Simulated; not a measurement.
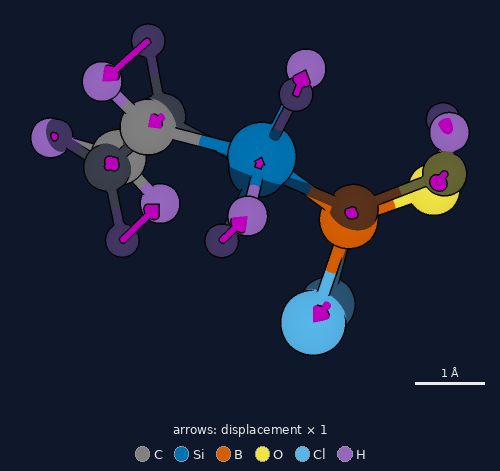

This is a relaxation of C₂H₆BClOSi (coarse preliminary run). The starting structure is drawn faded, the final one solid; purple arrows show the displacements, at their true length. The two geometries are superimposed by the best rigid fit.

Style: ball-and-stick. Shown from a free direction.

The start comes from a force field.

Level of theory: RKS PBE-D4/def2-SVP.

The input:
```yaml
crystal:
  periodic: [false, false, false]
  atoms:
    - {symbol: C, position_ang: [-0.678800, -1.495700, 1.342500]}
    - {symbol: C, position_ang: [0.364600, -0.708300, 1.181700]}
    - {symbol: Si, position_ang: [0.902200, -0.152900, -0.501400]}
    - {symbol: B, position_ang: [-0.286500, 1.078700, -1.263400]}
    - {symbol: O, position_ang: [0.030400, 2.432500, -1.591000]}
    - {symbol: Cl, position_ang: [-2.075200, 0.508900, -1.617800]}
    - {symbol: H, position_ang: [-1.291500, -1.753800, 0.476600]}
    - {symbol: H, position_ang: [-1.000900, -1.747300, 2.314800]}
    - {symbol: H, position_ang: [0.951700, -0.400800, 2.095900]}
    - {symbol: H, position_ang: [1.106500, -1.320900, -1.341300]}
    - {symbol: H, position_ang: [2.211000, 0.544800, -0.329100]}
    - {symbol: H, position_ang: [-0.156500, 2.959600, -0.733600]}
basis:
  gaussian: {orbitals: def2-SVP}
hamiltonian: {xc: pbe, dispersion: d4}
relax: {f_tol: 0.03, max_steps: 200}
```

Launched with:
```bash
dft run in.yaml --threads 4 --pin off --events-out ev --progress --plain --max-ram 10444MiB
```

> Which element moves most?

Hydrogen: up to 1.14 Å, against 0.59 Å for oxygen.

> What did the optimiser do to the structure, and how much energy did it gain?

The largest move after the best rigid fit is that of H9, 1.14 Å. Largest moves by element: H 1.14 Å, O 0.59 Å, Cl 0.43 Å, C 0.34 Å, B 0.25 Å, Si 0.19 Å. Near-neighbour distances that change, for instance: Si3–B4 1.874 → 2.038 Å, B4–Cl6 1.910 → 1.782 Å, B4–O5 1.428 → 1.356 Å, Si3–H10 1.453 → 1.511 Å. Among the angles between lasting bonds that change: B4–O5–H12 104.8° → 112.0°, H7–C1–H8 120.2° → 116.3°, C1–C2–Si3 121.3° → 125.1°. Among other motions, groups turn about B4–O5 by about 85°, C2–Si3 by about 55°. After 23 accepted moves (26 points after the start) the energy has fallen by 117.3 kJ/mol. Largest force component: 3.1 eV/Å at the start, 0.029 eV/Å at the end. The line search rejected the trial steps at points 7, 14, 17 of the run, counted from 0. The forces were under the threshold at step 24 (counted from 0), but the run went on from there.

The run behind this (12 atoms in its input) took 47 s on 4 threads of Arm Neoverse V1. The host was shared, and the program was a development build.
